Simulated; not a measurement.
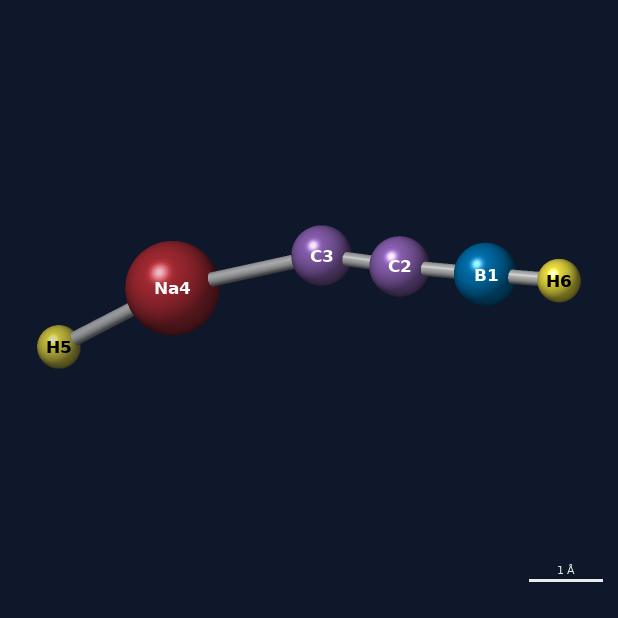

Orthographic view with a scale bar. The geometry was computed by an optimisation with PBE-D4/def2-SVP. No frequency run is at hand to confirm it as a minimum.

Write Cartesian coordinates in Å in the frame of the picture: x to the right, y up, z towards the viewer, origin at the mean of the atomic positions.

```xyz
6
C2H2BNa
B    2.10   0.15   1.30
C    0.92   0.26   0.57
C   -0.16   0.41  -0.12
Na  -2.21  -0.04  -1.37
H   -3.77  -0.85  -2.29
H    3.12   0.07   1.92
```

Cost: the calculation behind this (6 atoms in its input) took 14 s (wall time) on 2 threads of Arm Neoverse V2. The host was shared with other jobs. The program was a development build.
